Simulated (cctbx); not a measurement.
# What bonding does to the structure factors of VO₂

VO₂, tetragonal, space group P4₂/mnm (No. 136), with a = 4.586 Å and c = 2.844 Å. Static structure factors of the conventional cell, from a density by PBE in GPAW (a 550 eV cutoff and 4 × 4 × 7 k-points), are set against those of free spherical atoms at the same places. The cell and the atoms were relaxed with PBE first. The run is spin-polarised and started ferromagnetic. The right panel gives the relative changes of the structure factors for X-rays and for electrons, without the weakest reflections.

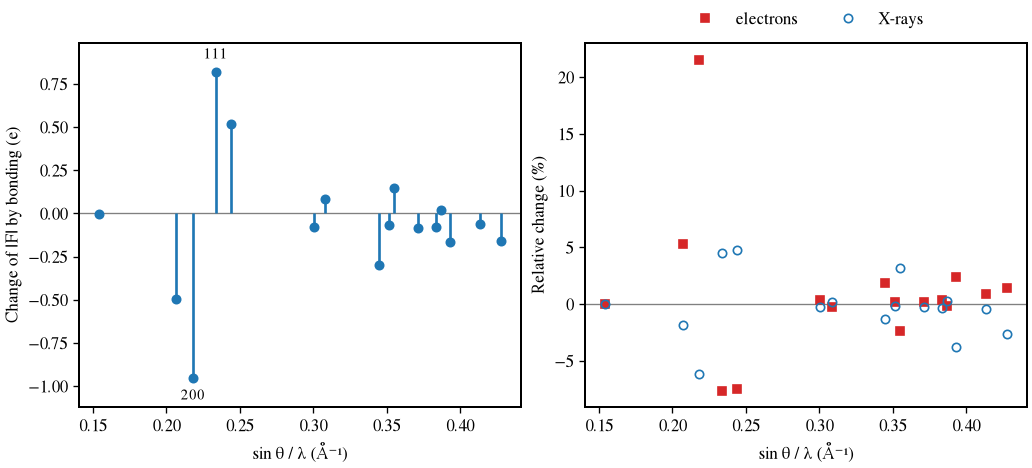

Among the reflections shown the largest change is on 200: |F| goes from 15.54 to 14.58 e, a change of −6.1 %. Past 0.30 Å⁻¹ no reflection shown changes by more than 0.30 e. Bonding rearranges the outer electrons, which are spread out and therefore scatter to small angles alone. Electrons feel the nuclei and the electrons together, and at low angles the two nearly cancel, so the same change of density weighs more: for electrons the structure factor of 200 changes by 21.5 %, for X-rays by −6.1 %.

Unless a measurement is named, the values are calculated.

Wall times in the study that this comes from, which may hold more runs than are used here (VO2), on shared hosts:

| program | run | level | atoms | k-mesh | cutoff | hardware | wall time |
| --- | --- | --- | --- | --- | --- | --- | --- |
| GPAW | SCF and density | PBE, spin-polarised | 6 | 7×4×4 | 550 eV | 4 MPI ranks of Arm Neoverse N1 | 42 s |
| cctbx | structure factors | – | – | – | – | 1 thread of Arm Neoverse N1 | 0.89 s |

Each time is that of one step. Some steps read the files of earlier runs, which need not all be listed here.
